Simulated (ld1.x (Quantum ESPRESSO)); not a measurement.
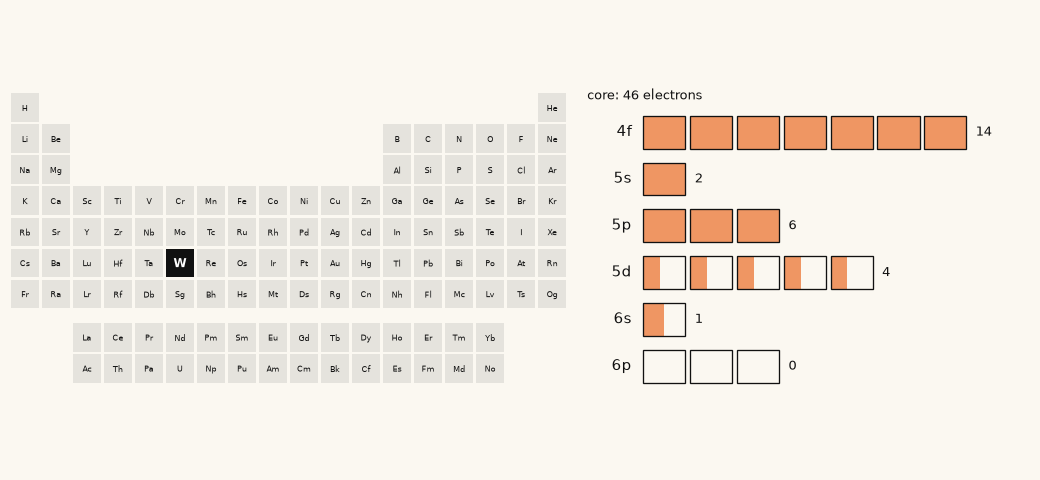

Left, the place of tungsten in the periodic table; right, the valence shells of the reference configuration: a box for each of the 2l + 1 orbitals, shaded by the share of the shell that is filled, with the electron count at the right.

**Pseudopotential generation for W (part 1 of 2)**

- system: tungsten (W, Z = 74), core [Kr] 4d10, reference valence 4f14 5s2 5p6 5d4 6s1 6p0 (an ion of charge +1), valence charge 28.
- method: PAW potential, PBEsol, scalar-relativistic, made with ld1.x (Quantum ESPRESSO) 7.5

### Input
```
 &input
   title='W', zed=74., rel=1, dft='PBESOL', iswitch=3,
   config='[Xe] 4f14 5d4 6s1 6p0',
   nld=4, rlderiv=2.35, eminld=-8.0, emaxld=5.0, deld=0.04
 /
 &inputp
   pseudotype=3, lpaw=.true., tm=.true., lloc=-1, rcloc=1.04,
   nlcc=.true., new_core_ps=.true., rcore=0.55,
   which_augfun='BESSEL', rmatch_augfun=0.65,
   file_pseudopw='W.UPF', file_wfcaegen='ae.wfc', file_wfcncgen='nc.wfc', file_beta='beta', file_chi='chi', file_wfcusgen='us.wfc'
 /
8
5S  1  0   2.00   0.00  1.45  1.95  0.0
6S  2  0   1.00   0.00  1.45  1.95  0.0
5P  2  1   6.00   0.00  1.65  2.15  0.0
6P  3  1   0.00   0.00  1.65  2.15  0.0
5D  3  2   4.00   0.00  1.30  1.80  0.0
5D  3  2   0.00  -0.10  1.30  1.80  0.0
4F  4  3  14.00   0.00  0.80  0.90  0.0
4F  4  3   0.00  -2.70  0.80  0.90  0.0
 &test
   configts(1)='4f14 5s2 5p6 5d4 6s1 6p0'
 /
```

### Input of the test run
```
 &input
   title='W', zed=74., rel=1, dft='PBESOL', iswitch=2,
   config='[Xe] 4f14 5d4 6s1 6p0'
 /
 &test
   file_pseudo='W.UPF', nconf=8,
   configts(1)='4f14 5s2 5p6 5d4 6s1 6p0',
   configts(2)='4f14 5s2 5p6 5d4 6s2 6p0',
   configts(3)='4f14 5s2 5p6 5d4 6s0 6p0',
   configts(4)='4f14 5s2 5p6 5d3 6s0 6p0',
   configts(5)='4f13 5s2 5p6 5d5 6s1 6p0',
   configts(6)='4f14 5s2 5p6 5d5 6s1 6p0',
   configts(7)='4f14 5s2 5p6 5d4 6s0 6p1',
   configts(8)='4f13 5s2 5p6 5d4 6s2 6p0'
 /
```

Hardware: 1 CPU thread, shared host.

Launched with:
```bash
ld1.x < W.in > W.out
```

### Output
```
     Program LD1 v.7.5
     --------------------------- All-electron run ----------------------------

     W
     scalar relativistic calculation

     atomic number is 74.00
     dft =PBESOL   lsd =0 sic =0 latt =0  beta=0.20 tr2=1.0E-14
     Exchange-correlation= PBESOL
                           (   1   4  10   8   0   0   0)
     mesh =1273 r(mesh) =  99.08072 a.u. xmin = -7.00 dx = 0.01250
     1 Ry =  13.60569312 eV, c = 137.03599908

     n l     nl                  e(Ry)          e(Ha)          e(eV)
     1 0     1S 1( 2.00)     -5106.6952     -2553.3476    -69480.1284
     2 0     2S 1( 2.00)      -881.8782      -440.9391    -11998.5645
     2 1     2P 1( 6.00)      -771.3434      -385.6717    -10494.6610
     3 0     3S 1( 2.00)      -203.5104      -101.7552     -2768.8995
     3 1     3P 1( 6.00)      -170.7840       -85.3920     -2323.6340
     4 0     4S 1( 2.00)       -42.3977       -21.1988      -576.8497
     4 1     4P 1( 6.00)       -31.6630       -15.8315      -430.7968
     3 2     3D 1(10.00)      -133.1437       -66.5719     -1811.5130
     5 0     5S 1( 2.00)        -6.3662        -3.1831       -86.6159
     5 1     5P 1( 6.00)        -3.7302        -1.8651       -50.7517
     4 2     4D 1(10.00)       -18.0639        -9.0319      -245.7713
     4 3     4F 1(14.00)        -2.9944        -1.4972       -40.7412
     5 2     5D 1( 4.00)        -0.8654        -0.4327       -11.7744
     6 0     6S 1( 1.00)        -0.8985        -0.4492       -12.2244
     6 1     6P 1( 0.00)        -0.4982        -0.2491        -6.7789

     final scf error:  7.4E-15 reached in  26 iterations

     Etot =  -32274.881712 Ry,  -16137.440856 Ha, -439122.136148 eV

     Ekin =   35566.384147 Ry,   17783.192074 Ha,  483905.308203 eV
     Encl =  -79776.956601 Ry,  -39888.478300 Ha,-1085420.789795 eV
     Eh   =   12571.193522 Ry,    6285.596761 Ha,  171039.801248 eV
     Exc  =    -635.502780 Ry,    -317.751390 Ha,   -8646.455805 eV

     normalization and overlap integrals

     s(1S/1S) =  1.000000  <r> =   0.0183  <r2> =    0.0005  r(max) =   0.0115
     s(2S/2S) =  1.000000  <r> =   0.0776  <r2> =    0.0071  r(max) =   0.0653
     s(2P/2P) =  1.000000  <r> =   0.0694  <r2> =    0.0059  r(max) =   0.0541
     s(3S/3S) =  1.000000  <r> =   0.2011  <r2> =    0.0462  r(max) =   0.1842
     s(3P/3P) =  1.000000  <r> =   0.2014  <r2> =    0.0470  r(max) =   0.1842
     s(4S/4S) =  1.000000  <r> =   0.4496  <r2> =    0.2282  r(max) =   0.4204
     s(4P/4P) =  1.000000  <r> =   0.4781  <r2> =    0.2601  r(max) =   0.4419
     s(3D/3D) =  1.000000  <r> =   0.1824  <r2> =    0.0390  r(max) =   0.1490
     s(5S/5S) =  1.000000  <r> =   1.0671  <r2> =    1.2799  r(max) =   0.9593
     s(5P/5P) =  1.000000  <r> =   1.2492  <r2> =    1.7705  r(max) =   1.0870
     s(4D/4D) =  1.000000  <r> =   0.5115  <r2> =    0.3032  r(max) =   0.4531
     s(4F/4F) =  1.000000  <r> =   0.6079  <r2> =    0.4646  r(max) =   0.4310
     s(5D/5D) =  1.000000  <r> =   1.9635  <r2> =    4.6029  r(max) =   1.4858
     s(6S/6S) =  1.000000  <r> =   2.9468  <r2> =    9.7924  r(max) =   2.5752
     s(6P/6P) =  1.000000  <r> =   3.8959  <r2> =   17.2207  r(max) =   3.3066

     ------------------------ End of All-electron run ------------------------

     --------------------- Generating PAW atomic setup --------------------

      Generating local potential from pseudized AE potential:
      Matching radius rcloc =   1.0400

      Local pseudo, rcloc= 1.047 Estimated cut-off energy=    22.47 Ry

      Computing core charge for nlcc:

       r > 0.55 : true rho core
      Core charge pseudized with two Bessel functions
      Integrated core pseudo-charge :  26.54
      Wfc-us  5S rcutus= 1.956  Estimated cut-off energy=    14.96 Ry
      Wfc-us  6S rcutus= 1.956  Estimated cut-off energy=    30.53 Ry
      Wfc-us  5P rcutus= 2.162  Estimated cut-off energy=    18.62 Ry
      Wfc-us  6P rcutus= 2.162  Estimated cut-off energy=    34.91 Ry
      Wfc-us  5D rcutus= 1.815  Estimated cut-off energy=    34.40 Ry
      Wfc-us  5D rcutus= 1.815  Estimated cut-off energy=    36.58 Ry
      Wfc-us  4F rcutus= 0.901  Estimated cut-off energy=   196.19 Ry
      Wfc-us  4F rcutus= 0.901  Estimated cut-off energy=   198.69 Ry

     Required augmentation: BESSEL   radius:    0.650000
     Suggested rho cutoff for augmentation: 364.66 Ry

     Estimated PAW energy =-1298.927018 Ryd

     The PAW screened D coefficients
    14.65149    14.29735     0.00000     0.00000     0.00000     0.00000
     0.00000     0.00000
    14.29735    11.75962     0.00000     0.00000     0.00000     0.00000
     0.00000     0.00000
     0.00000     0.00000     1.01254     3.54767     0.00000     0.00000
     0.00000     0.00000
     0.00000     0.00000     3.54767     3.49541     0.00000     0.00000
     0.00000     0.00000
     0.00000     0.00000     0.00000     0.00000     0.77344     0.59794
     0.00000     0.00000
     0.00000     0.00000     0.00000     0.00000     0.59794     0.46560
     0.00000     0.00000
     0.00000     0.00000     0.00000     0.00000     0.00000     0.00000
    -7.93254    -4.27495
     0.00000     0.00000     0.00000     0.00000     0.00000     0.00000
    -4.27495    -2.30349

     The PAW descreened D coefficients (US)
     2.70556   -13.62421     0.00000     0.00000     0.00000     0.00000
     0.00000     0.00000
   -13.62421   -12.95052     0.00000     0.00000     0.00000     0.00000
     0.00000     0.00000
     0.00000     0.00000    20.34135   -12.59074     0.00000     0.00000
     0.00000     0.00000
     0.00000     0.00000   -12.59074   -16.43226     0.00000     0.00000
     0.00000     0.00000
     0.00000     0.00000     0.00000     0.00000    -0.34407    -0.04513
     0.00000     0.00000
     0.00000     0.00000     0.00000     0.00000    -0.04513     0.12919
     0.00000     0.00000
     0.00000     0.00000     0.00000     0.00000     0.00000     0.00000
    18.73407    10.35237
     0.00000     0.00000     0.00000     0.00000     0.00000     0.00000
    10.35237     5.72051

     ------------------- End of pseudopotential generation -------------------

     --------------------------- All-electron run ----------------------------

     W
     scalar relativistic calculation

     atomic number is 74.00
     dft = SLA  PW   PSX  PSC   lsd =0 sic =0 latt =0  beta=0.20 tr2=1.0E-14
     Exchange-correlation=  SLA  PW   PSX  PSC
                           (   1   4  10   8   0   0   0)
     mesh =1273 r(mesh) =  99.08072 a.u. xmin = -7.00 dx = 0.01250
     1 Ry =  13.60569312 eV, c = 137.03599908

     n l     nl                  e(Ry)          e(Ha)          e(eV)
     1 0     1S 1( 2.00)     -5106.6952     -2553.3476    -69480.1284
     2 0     2S 1( 2.00)      -881.8782      -440.9391    -11998.5645
     2 1     2P 1( 6.00)      -771.3434      -385.6717    -10494.6610
     3 0     3S 1( 2.00)      -203.5104      -101.7552     -2768.8995
     3 1     3P 1( 6.00)      -170.7840       -85.3920     -2323.6340
     4 0     4S 1( 2.00)       -42.3977       -21.1988      -576.8497
     4 1     4P 1( 6.00)       -31.6630       -15.8315      -430.7968
     3 2     3D 1(10.00)      -133.1437       -66.5719     -1811.5130
     5 0     5S 1( 2.00)        -6.3662        -3.1831       -86.6159
     5 1     5P 1( 6.00)        -3.7302        -1.8651       -50.7517
     4 2     4D 1(10.00)       -18.0639        -9.0319      -245.7713
     4 3     4F 1(14.00)        -2.9944        -1.4972       -40.7412
     5 2     5D 1( 4.00)        -0.8654        -0.4327       -11.7744
     6 0     6S 1( 1.00)        -0.8985        -0.4492       -12.2244
     6 1     6P 1( 0.00)        -0.4982        -0.2491        -6.7789

     final scf error:  7.4E-15 reached in  26 iterations

     Etot =  -32274.881712 Ry,  -16137.440856 Ha, -439122.136148 eV

     Ekin =   35566.384147 Ry,   17783.192074 Ha,  483905.308203 eV
     Encl =  -79776.956601 Ry,  -39888.478300 Ha,-1085420.789795 eV
     Eh   =   12571.193522 Ry,    6285.596761 Ha,  171039.801248 eV
     Exc  =    -635.502780 Ry,    -317.751390 Ha,   -8646.455805 eV

     normalization and overlap integrals

     s(1S/1S) =  1.000000  <r> =   0.0183  <r2> =    0.0005  r(max) =   0.0115
     s(2S/2S) =  1.000000  <r> =   0.0776  <r2> =    0.0071  r(max) =   0.0653
     s(2P/2P) =  1.000000  <r> =   0.0694  <r2> =    0.0059  r(max) =   0.0541
     s(3S/3S) =  1.000000  <r> =   0.2011  <r2> =    0.0462  r(max) =   0.1842
     s(3P/3P) =  1.000000  <r> =   0.2014  <r2> =    0.0470  r(max) =   0.1842
     s(4S/4S) =  1.000000  <r> =   0.4496  <r2> =    0.2282  r(max) =   0.4204
     s(4P/4P) =  1.000000  <r> =   0.4781  <r2> =    0.2601  r(max) =   0.4419
     s(3D/3D) =  1.000000  <r> =   0.1824  <r2> =    0.0390  r(max) =   0.1490
     s(5S/5S) =  1.000000  <r> =   1.0671  <r2> =    1.2799  r(max) =   0.9593
     s(5P/5P) =  1.000000  <r> =   1.2492  <r2> =    1.7705  r(max) =   1.0870
     s(4D/4D) =  1.000000  <r> =   0.5115  <r2> =    0.3032  r(max) =   0.4531
     s(4F/4F) =  1.000000  <r> =   0.6079  <r2> =    0.4646  r(max) =   0.4310
     s(5D/5D) =  1.000000  <r> =   1.9635  <r2> =    4.6029  r(max) =   1.4858
     s(6S/6S) =  1.000000  <r> =   2.9468  <r2> =    9.7924  r(max) =   2.5752
     s(6P/6P) =  1.000000  <r> =   3.8959  <r2> =   17.2207  r(max) =   3.3066

     ------------------------ End of All-electron run ------------------------

     Computing logarithmic derivative in   2.34481
     Computing logarithmic derivative in   2.34481
     Computing the partial wave expansion
     R is outside the sphere for l=    0 j= 0.00
     R is outside the sphere for l=    0 j= 0.00
     R is outside the sphere for l=    1 j= 0.00
     R is outside the sphere for l=    1 j= 0.00
     R is outside the sphere for l=    2 j= 0.00
     R is outside the sphere for l=    2 j= 0.00
     R is outside the sphere for l=    3 j= 0.00
     R is outside the sphere for l=    3 j= 0.00

     ---------------------- Testing the pseudopotential ----------------------

     W
     scalar relativistic calculation

     atomic number is 74.00   valence charge is 28.00
     dft = SLA  PW   PSX  PSC   lsd =0 sic =0 latt =0  beta=0.20 tr2=1.0E-14
     mesh =1273 r(mesh) =  99.08072 xmin = -7.00 dx = 0.01250

     n l     nl             e AE (Ry)        e PS (Ry)    De AE-PS (Ry)
     4 3     4F   1(14.00)       -2.99442       -2.99423       -0.00019
     1 0     5S   1( 2.00)       -6.36615       -6.36587       -0.00028
     2 1     5P   1( 6.00)       -3.73018       -3.73029        0.00010
     3 2     5D   1( 4.00)       -0.86540       -0.86549        0.00008
     2 0     6S   1( 1.00)       -0.89848       -0.89851        0.00004
     3 1     6P   1( 0.00)       -0.49824       -0.49811       -0.00013

     eps = 1.3E-15  iter = 27

     Etot =  -32274.881712 Ry,  -16137.440856 Ha, -439122.136148 eV
     Etotps = -1298.940900 Ry,    -649.470450 Ha,  -17672.991270 eV

     Ekin =    1281.685213 Ry,     640.842606 Ha,   17438.215682 eV
     Encl =   -2627.231557 Ry,   -1313.615779 Ha,  -35745.306330 eV
     Ehrt =     682.109478 Ry,     341.054739 Ha,    9280.572241 eV
     Ecxc =    -635.504034 Ry,    -317.752017 Ha,   -8646.472863 eV
     (Ecc =    -120.871175 Ry,     -60.435587 Ha,   -1644.536108 eV)

     ---------------------- End of pseudopotential test ----------------------
```

### Output of the test run (extracts)
```
     ---------------------- Testing the pseudopotential ----------------------

     W
     scalar relativistic calculation

     atomic number is 74.00   valence charge is 28.00
     dft =SLA  PW   PSX  PSC   lsd =0 sic =0 latt =0  beta=0.20 tr2=1.0E-14
     mesh =1273 r(mesh) =  99.08072 xmin = -7.00 dx = 0.01250

     n l     nl             e AE (Ry)        e PS (Ry)    De AE-PS (Ry)
     4 3     4F   1(14.00)       -2.99442       -2.99423       -0.00019
     1 0     5S   1( 2.00)       -6.36615       -6.36587       -0.00028
     2 1     5P   1( 6.00)       -3.73018       -3.73029        0.00010
     3 2     5D   1( 4.00)       -0.86540       -0.86549        0.00008
     2 0     6S   1( 1.00)       -0.89848       -0.89851        0.00004
     3 1     6P   1( 0.00)       -0.49824       -0.49811       -0.00013

     eps = 7.3E-15  iter = 26

     Etot =  -32274.881712 Ry,  -16137.440856 Ha, -439122.136148 eV
     Etotps = -1298.940899 Ry,    -649.470450 Ha,  -17672.991257 eV

     Ekin =    1281.685206 Ry,     640.842603 Ha,   17438.215599 eV
     Encl =   -2627.231548 Ry,   -1313.615774 Ha,  -35745.306212 eV
     Ehrt =     682.109477 Ry,     341.054738 Ha,    9280.572216 eV
     Ecxc =    -635.504034 Ry,    -317.752017 Ha,   -8646.472861 eV
     (Ecc =    -120.871175 Ry,     -60.435587 Ha,   -1644.536108 eV)

     ---------------------- End of pseudopotential test ----------------------

     ---------------------- Testing the pseudopotential ----------------------

     W
     scalar relativistic calculation

     atomic number is 74.00   valence charge is 28.00
     dft =SLA  PW   PSX  PSC   lsd =0 sic =0 latt =0  beta=0.20 tr2=1.0E-14
     mesh =1273 r(mesh) =  99.08072 xmin = -7.00 dx = 0.01250

     n l     nl             e AE (Ry)        e PS (Ry)    De AE-PS (Ry)
     4 3     4F   1(14.00)       -2.44296       -2.45781        0.01485  !
     1 0     5S   1( 2.00)       -5.81428       -5.81561        0.00133
     2 1     5P   1( 6.00)       -3.17670       -3.18328        0.00658  !
     3 2     5D   1( 4.00)       -0.33160       -0.33397        0.00237
     2 0     6S   1( 2.00)       -0.42231       -0.41918       -0.00313
     3 1     6P   1( 0.00)       -0.09787       -0.09683       -0.00104

     eps = 9.2E-15  iter = 32

     Etot =  -32275.537659 Ry,  -16137.768830 Ha, -439131.060774 eV
     Etotps = -1299.595206 Ry,    -649.797603 Ha,  -17681.893553 eV
     dEtot_ae =      -0.655948 Ry
     dEtot_ps =      -0.654307 Ry,   Delta E=      -0.001641 Ry

     Ekin =    1281.398810 Ry,     640.699405 Ha,   17434.318978 eV
     Encl =   -2642.118513 Ry,   -1321.059256 Ha,  -35947.853676 eV
     Ehrt =     696.955293 Ry,     348.477647 Ha,    9482.559840 eV
     Ecxc =    -635.830796 Ry,    -317.915398 Ha,   -8650.918695 eV
     (Ecc =    -120.871175 Ry,     -60.435587 Ha,   -1644.536108 eV)

     ---------------------- End of pseudopotential test ----------------------
```

(Continued in part 2.) Outcome of the run: generated, but the overlap operator is not positive, so unusable.

Timing: the run behind this needed 7.4 s on one thread (processor not recorded).
